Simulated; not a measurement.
CH$_{4}$AlCl: several calculations on one system

**1. Relaxation**

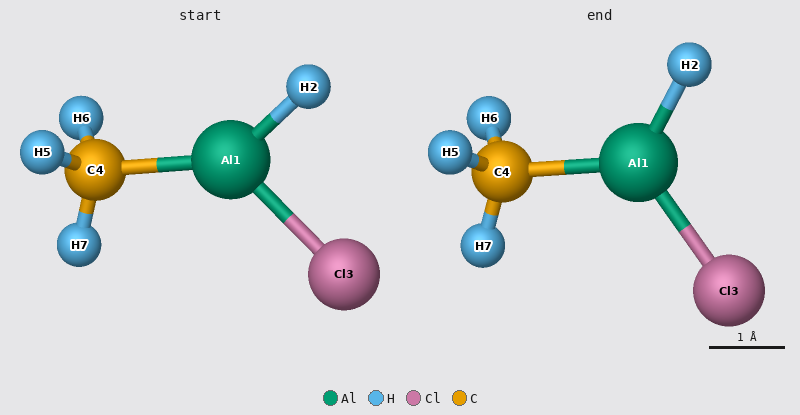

The structure of CH4AlCl before (left) and after (right) a relaxation, at one scale.

The picture is a ball-and-stick view, seen at a tilt.

The run was meant to prepare an end point of a later path (reaction) calculation, from a guessed geometry; whether the relaxed structure still is that end point isn't judged here.

Level of theory: RKS r2SCAN/6-31G*.

Input file:
```yaml
crystal:
  periodic: [false, false, false]
  atoms:
    - { symbol: Al, position_ang: [0.015297, 0.000158, 0.261275] }
    - { symbol: H, position_ang: [0.453799, -0.004079, 1.750132] }
    - { symbol: Cl, position_ang: [2.132409, 0.003181, -0.259523] }
    - { symbol: C, position_ang: [-1.531854, 0.000993, -0.907958] }
    - { symbol: H, position_ang: [-2.137245, -0.904973, -0.769045] }
    - { symbol: H, position_ang: [-2.187096, 0.85825, -0.705896] }
    - { symbol: H, position_ang: [-1.23401, 0.046471, -1.960485] }
basis:
  gaussian: { orbitals: "6-31G*" }
hamiltonian:
  xc: r2scan
relax:
  f_tol: 0.03
  max_steps: 50
```

Command:
```bash
dft run input.yaml --threads 1 --pin off --max-ram 2048MiB --backend cpu --events-out ev --progress --plain --runs-dir out
```

**What changed between the two?**

Over 4 geometry steps the energy falls by 43.1 kJ/mol. The largest force component goes from 1.5 to 0.0094 eV/Å. H2 moves most after the best rigid fit: 0.39 Å. By element the largest moves are H 0.39 Å, Cl 0.32 Å, Al 0.11 Å, C 0.10 Å. Some distances before and after: Al1–Cl3 2.180 → 2.117 Å, Al1–H2 1.552 → 1.586 Å, Al1–C4 1.939 → 1.946 Å. Bond angles that change, for instance: H2–Al1–Cl3 87.4° → 115.5°, H2–Al1–C4 143.5° → 125.0°, Cl3–Al1–C4 129.1° → 119.5°.

**2. Relaxation**

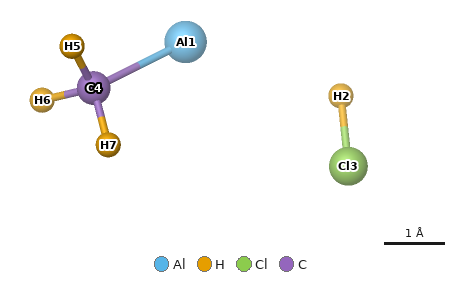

CH₄AlCl, before the relaxation. A ball-and-stick model, seen at a tilt.

The run was meant to prepare an end point of a later path (reaction) calculation, from a guessed geometry; whether the relaxed structure still is that end point isn't judged here.

Computed with an electronic-structure code, RKS r2SCAN/6-31G*.

The input:
```yaml
crystal:
  periodic: [false, false, false]
  atoms:
    - { symbol: Al, position_ang: [-0.921955, -0.018719, 0.771497] }
    - { symbol: H, position_ang: [1.748234, -0.030502, 1.448546] }
    - { symbol: Cl, position_ang: [2.481992, 0.042665, 0.327337] }
    - { symbol: C, position_ang: [-1.804389, -0.000311, -1.010728] }
    - { symbol: H, position_ang: [-2.436436, -0.892184, -1.15373] }
    - { symbol: H, position_ang: [-2.465664, 0.87437, -1.125535] }
    - { symbol: H, position_ang: [-1.090482, 0.02468, -1.848888] }
basis:
  gaussian: { orbitals: "6-31G*" }
hamiltonian:
  xc: r2scan
relax:
  f_tol: 0.03
  max_steps: 50
```

Command:
```bash
dft run input.yaml --threads 1 --pin off --max-ram 2048MiB --backend cpu --events-out ev --progress --plain --runs-dir out
```

What does the optimiser find from here?

Cl3 moves most after the best rigid fit: 1.46 Å. Largest moves by element: Cl 1.46 Å, Al 1.13 Å, H 0.87 Å, C 0.24 Å. Near-neighbour distances that change, for instance: Al1–Cl3 3.433 → 3.805 Å, H2–Cl3 1.342 → 1.330 Å, Al1–C4 1.989 → 1.981 Å. Over 16 accepted moves (20 points after the start) the energy falls by 3.61 kcal/mol. Largest force component: 0.87 eV/Å at the start, 0.00067 eV/Å at the end. The line search rejected the trial steps at points 10, 14, 16, 19 of the run, counted from 0. The forces were under the threshold at step 12 (counted from 0), but the run went on from there.

Final geometry:

```xyz
7

Al   -0.2838    0.0003   -0.1652
H     1.8800    0.0048    1.0362
Cl    3.0444    0.0079    1.6796
C    -2.0118   -0.0027   -1.1337
H    -2.6110   -0.8991   -0.9082
H    -2.6334    0.8687   -0.8740
H    -1.8731    0.0202   -2.2262
```

The end point in the same view:

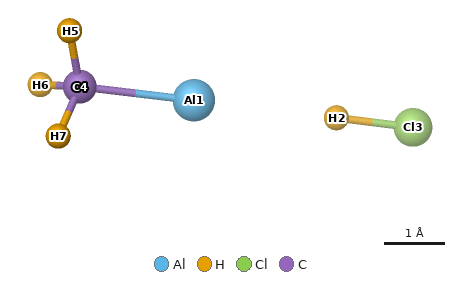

Limits of the set-up: the start holds two separate molecules, 2.8 Å apart at their closest, whose relative position is a soft coordinate and is computed without a dispersion correction.

**3. Path**

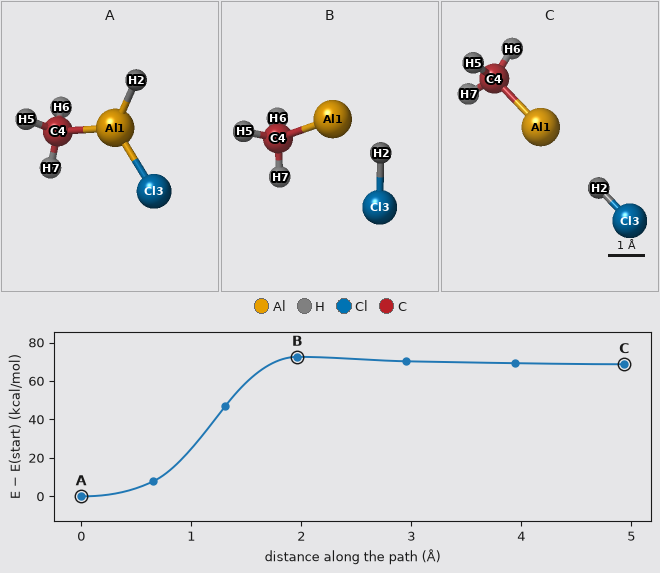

NEB run on CH4AlCl. Images are numbered from 0 (start) to 6 (end). Frames A to C are images 0, 3, 6. A ball-and-stick model, seen at a tilt.

Method: RKS r2SCAN/6-31G*.

Input
```yaml
crystal:
  periodic: [false, false, false]
  atoms:
    - { symbol: Al, position_ang: [0.125072, 0.000312, 0.285199] }
    - { symbol: H, position_ang: [0.079917, -0.005427, 1.870539] }
    - { symbol: Cl, position_ang: [2.060897, 0.004131, -0.572404] }
    - { symbol: C, position_ang: [-1.437157, 0.001437, -0.875081] }
    - { symbol: H, position_ang: [-2.043132, -0.901164, -0.711862] }
    - { symbol: H, position_ang: [-2.091256, 0.854993, -0.647627] }
    - { symbol: H, position_ang: [-1.183041, 0.045719, -1.940264] }
basis:
  gaussian: { orbitals: "6-31G*" }
hamiltonian:
  xc: r2scan
neb:
  order_check: false
  images: 5
  f_tol: 0.05
  max_iterations: 60
  final_atoms:
    - { symbol: Al, position_ang: [-0.27752536, -0.00052395, -0.17652876] }
    - { symbol: H, position_ang: [1.92303923, 0.00010218, 0.95603798] }
    - { symbol: Cl, position_ang: [3.10712226, 0.00110154, 1.56250851] }
    - { symbol: C, position_ang: [-2.03521523, -0.00021006, -1.09017528] }
    - { symbol: H, position_ang: [-2.61934202, -0.906142, -0.86380274] }
    - { symbol: H, position_ang: [-2.65553821, 0.86031393, -0.79377271] }
    - { symbol: H, position_ang: [-1.93124068, 0.04535936, -2.18576699] }
  initial_path:
    images:
      - { positions_ang: [[0.125072, 0.000312, 0.285199], [0.079917, -0.005427, 1.870539], [2.060897, 0.004131, -0.572404], [-1.437157, 0.001437, -0.875081], [-2.043132, -0.901164, -0.711862], [-2.091256, 0.854993, -0.647627], [-1.183041, 0.045719, -1.940264]] }
      - { positions_ang: [[0.08302486, 0.00022416, 0.19074805], [0.35140081, -0.00342438, 1.75270349], [2.17259541, 0.00267562, -0.24815104], [-1.52617937, 0.00093128, -0.91274249], [-2.11717619, -0.91089727, -0.72792332], [-2.16388039, 0.86328873, -0.66002425], [-1.28848514, 0.04720286, -1.98611045]] }
      - { positions_ang: [[0.04097773, 0.00013633, 0.09629711], [0.62288462, -0.00142176, 1.63486799], [2.28429382, 0.00122024, 0.07610192], [-1.61520174, 0.00042556, -0.95040398], [-2.19122038, -0.92063053, -0.74398463], [-2.23650477, 0.87158445, -0.6724215], [-1.39392927, 0.04868673, -2.03195691]] }
      - { positions_ang: [[-0.00106941, 4.849e-05, 0.00184616], [0.89436843, 0.00058085, 1.51703248], [2.39599223, -0.00023515, 0.40035488], [-1.70422412, -8.017e-05, -0.98806547], [-2.26526457, -0.9303638, -0.76004595], [-2.30912916, 0.87988018, -0.68481875], [-1.49937341, 0.05017059, -2.07780336]] }
      - { positions_ang: [[-0.09322139, -0.00014232, -0.05761215], [1.2372587, 0.0004213, 1.33003431], [2.63303557, 0.00021042, 0.78773943], [-1.81455449, -0.00012346, -1.02210207], [-2.38329039, -0.92228987, -0.79463155], [-2.42459884, 0.8733581, -0.72113673], [-1.64332916, 0.04856685, -2.11379124]] }
      - { positions_ang: [[-0.18537337, -0.00033314, -0.11707045], [1.58014897, 0.00026174, 1.14303614], [2.87007892, 0.00065598, 1.17512397], [-1.92488486, -0.00016676, -1.05613868], [-2.5013162, -0.91421593, -0.82921714], [-2.54006853, 0.86683601, -0.75745472], [-1.78728492, 0.0469631, -2.14977911]] }
      - { positions_ang: [[-0.27752536, -0.00052395, -0.17652876], [1.92303923, 0.00010218, 0.95603798], [3.10712226, 0.00110154, 1.56250851], [-2.03521523, -0.00021006, -1.09017528], [-2.61934202, -0.906142, -0.86380274], [-2.65553821, 0.86031393, -0.79377271], [-1.93124068, 0.04535936, -2.18576699]] }
```

Launched with:
```bash
dft run input.yaml --threads 1 --pin off --max-ram 2048MiB --backend cpu --events-out ev --progress --plain --runs-dir out
```

What happens along the path, and what is the barrier?

Answer. Forward barrier 72.6 kcal/mol, backward barrier 3.8 kcal/mol, with image 3 at the top; the reaction energy is +68.7 kcal/mol. Breaking: Al1–Cl3 (2.12 → 2.82 at the top → 3.81 Å), Al1–H2 (1.59 → 1.80 at the top → 2.47 Å). Forming: H2–Cl3 (3.15 → 1.54 at the top → 1.33 Å). The band converged in 17 iterations. The largest component of the band force went from 2.7 to 0.041 eV/Å. The climbing image converged on the top of the path. Its vibrational analysis gives 2 imaginary modes over 30i cm⁻¹, so it isn't confirmed as a transition state.

The run took 3.9 min on 1 thread of Intel(R) Xeon(R) Platinum 8259CL CPU @ 2.50GHz (Skylake/Cascade Lake) (shared host), peak memory 0.15 GiB.
